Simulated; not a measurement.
Ligand exchange: Mg(CH3)Br + SiH4 → MgH(CH3) + SiH3Br

Species: Mg(CH3)Br, singlet; SiH4 (silane) `[SiH4]`, singlet; MgH(CH3), singlet; SiH3Br `[SiH3]Br`, singlet. The partners trade Br for H: Mg–Br and Si–H bonds give way to Mg–H and Si–Br.

Shapes, held fixed at every level: PBE0-D4/def2-TZVP. Programs: an electronic-structure code. The zero-point and thermal change to 298 K, harmonic and unscaled (PBE0-D4/def2-TZVP), is -6.1 kJ/mol.

| level | kind | ΔH(298 K) (kJ/mol) | less CCSD(T)/def2-TZVPP | core time (sum over the molecules) |
| --- | --- | --- | --- | --- |
| r2SCAN-D4/def2-TZVPP | meta-GGA | +125.4 | +1.3 | 29 s |
| B3LYP-D4/def2-TZVPP | global hybrid | +122.0 | -2.1 | 19 s |
| PBE0-D4/def2-TZVPP | global hybrid | +120.2 | -3.9 | 13 s |
| r2SCAN0-D4/def2-TZVPP | global hybrid | +126.9 | +2.8 | 28 s |
| MP2/def2-SVP | perturbation theory | +142.6 | +18.5 | – |
| CCSD/def2-TZVPP | coupled cluster or CI | +125.8 | +1.7 | – |
| CCSD(T)/def2-TZVPP | coupled cluster or CI | +124.1 | 0.0 | 3.3 min |

The highest level, CCSD(T)/def2-TZVPP, gives ΔH(298 K) = +124.1 kJ/mol; the levels span +120.2 to +142.6. The column of differences is taken from that level and isn't an error. No measured value is set beside it here. Relativity is left out for Br unless named. Correlated rows may include outer-core shells of Br, Mg, which these sets cover unevenly. Core time is wall time times threads, on shared x86 and Arm servers, and rough.

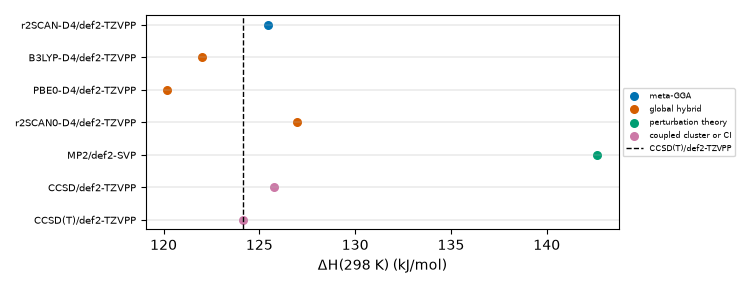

The values of the table, level by level.

Cost: 28 timed runs behind this (inputs of 5 to 6 atoms) took 0.15 s to 1.8 min of wall time each (median 1.5 s), on 2 to 4 threads of Arm Neoverse V1 (where recorded). Of these: CCSD(T)/def2-SVP single point (4 runs), 0.15 to 5.5 s each; PBE0-D4/def2-TZVP vibrational analysis (4 runs), 9 s to 1.8 min each. The times give a sense of scale, and aren't a controlled comparison. Some hosts were shared, and the program was a development build.
